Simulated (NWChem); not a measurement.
**CF2O: energy and gradient calculation**

System: CF2O.
Method: HF/aug-cc-pVDZ, RHF (NWChem 7.3.0).

The geometry comes from this level: PBE0-D4/def2-TZVP.

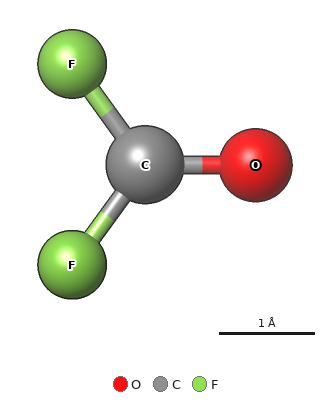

*The structure as given in the input (ball-and-stick view, seen on its broad side).*

**Key numbers**

| quantity | value |
| --- | --- |
| outcome | converged |
| total energy | −311.655115 hartree |
| basis functions | 92 |
| largest force | 1.705 eV/Å |
| hardware | 1 thread of AMD EPYC (Zen 5), 32 GiB of memory available, shared host |
| wall time | 24 s |
| peak memory | 0.1 GiB |

**Input**
```
start cf2o
memory total 2200 mb
charge 0
geometry units angstroms noautosym nocenter noautoz
  O     -1.242660    -0.157400     0.153910
  C     -0.091830    -0.011630     0.011370
  F      0.845490    -0.826670     0.424670
  F      0.488990     0.995700    -0.589960
end
basis spherical bse
  O library aug-cc-pVDZ
  C library aug-cc-pVDZ
  F library aug-cc-pVDZ
end
scf
  thresh 1e-08
  maxiter 80
  print low
end
task scf gradient
```

Launch command:
```bash
nwchem cf2o.nw > cf2o.out
```

**Output**
```
Northwest Computational Chemistry Package (NWChem) 7.3.0
             --------------------------------------------------------

           Job information
           ---------------

    nwchem branch   = 7.3.0
    use scalapack   = T
    input           = cf2o.nw
    prefix          = cf2o.
    data base       = ./cf2o.db
    status          = startup
    nproc           =        1

           Memory information
           ------------------

    heap     =     72089600 doubles =      550.0 Mbytes
    stack    =     72089597 doubles =      550.0 Mbytes
    global   =    144179200 doubles =     1100.0 Mbytes (distinct from heap & stack)
    total    =    288358397 doubles =     2200.0 Mbytes
    verify   = yes
    hardfail = no

           Directory information
           ---------------------

  0 permanent = .
  0 scratch   = .

                                NWChem Input Module
                                -------------------

 Scaling coordinates for geometry "geometry" by  1.889725989
 (inverse scale =  0.529177249)

                             Geometry "geometry" -> ""
                             -------------------------

 Output coordinates in angstroms (scale by  1.889725989 to convert to a.u.)

  No.       Tag          Charge          X              Y              Z
 ---- ---------------- ---------- -------------- -------------- --------------
    1 O                    8.0000    -1.24266000    -0.15740000     0.15391000
    2 C                    6.0000    -0.09183000    -0.01163000     0.01137000
    3 F                    9.0000     0.84549000    -0.82667000     0.42467000
    4 F                    9.0000     0.48899000     0.99570000    -0.58996000

      Atomic Mass
      -----------

      O                 15.994910
      C                 12.000000
      F                 18.998400

 Effective nuclear repulsion energy (a.u.)     120.1364316426

            Nuclear Dipole moment (a.u.)
            ----------------------------
        X                 Y               Z
 ---------------- ---------------- ----------------
     2.8687174342     0.3633754103    -0.3554763557

            XYZ format geometry
            -------------------
     4
 geometry
 O                    -1.24266000    -0.15740000     0.15391000
 C                    -0.09183000    -0.01163000     0.01137000
 F                     0.84549000    -0.82667000     0.42467000
 F                     0.48899000     0.99570000    -0.58996000

 ==============================================================================
                                internuclear distances
 ------------------------------------------------------------------------------
       center one      |      center two      | atomic units |  angstroms
 ------------------------------------------------------------------------------
    2 C                |   1 O                |     2.20862  |     1.16875
    3 F                |   2 C                |     2.47379  |     1.30907
    4 F                |   2 C                |     2.47378  |     1.30907
 ------------------------------------------------------------------------------
                         number of included internuclear distances:          3
 ==============================================================================

 ==============================================================================
                                 internuclear angles
 ------------------------------------------------------------------------------
        center 1       |       center 2       |       center 3       |  degrees
 ------------------------------------------------------------------------------
    1 O                |   2 C                |   3 F                |   126.08
    1 O                |   2 C                |   4 F                |   126.08
    3 F                |   2 C                |   4 F                |   107.84
 ------------------------------------------------------------------------------
                            number of included internuclear angles:          3
 ==============================================================================

                      Basis "ao basis" -> "" (spherical)
                      -----
  [basis functions not shown]

 Summary of "ao basis" -> "" (spherical)
 ------------------------------------------------------------------------------
       Tag                 Description            Shells   Functions and Types
 ---------------- ------------------------------  ------  ---------------------
 O                        aug-cc-pVDZ                9       23   4s3p2d
 C                        aug-cc-pVDZ                9       23   4s3p2d
 F                        aug-cc-pVDZ                9       23   4s3p2d

                                 NWChem SCF Module
                                 -----------------

  ao basis        = "ao basis"
  functions       =    92
  atoms           =     4
  closed shells   =    16
  open shells     =     0
  charge          =   0.00
  wavefunction    = RHF
  input vectors   = atomic
  output vectors  = ./cf2o.movecs
  use symmetry    = F
  symmetry adapt  = F

 Forming initial guess at       0.0s

 Starting SCF solution at       0.4s

       Final RHF  results
       ------------------

         Total SCF energy =   -311.655115087442
      One-electron energy =   -670.230523925544
      Two-electron energy =    238.438977195533
 Nuclear repulsion energy =    120.136431642570

        Time for solution =     17.5s

                              NWChem Gradients Module
                              -----------------------

                         RHF ENERGY GRADIENTS

    atom               coordinates                        gradient
                 x          y          z           x          y          z
   1 O      -2.348287  -0.297443   0.290848   -0.032649  -0.004136   0.004044
   2 C      -0.173534  -0.021978   0.021486    0.010214   0.001296  -0.001267
   3 F       1.597744  -1.562180   0.802510    0.013726  -0.011398   0.005748
   4 F       0.924057   1.881600  -1.114863    0.008709   0.014237  -0.008525

 Task  times  cpu:       23.1s     wall:       23.1s
 Total times  cpu:       23.1s     wall:       23.1s
```
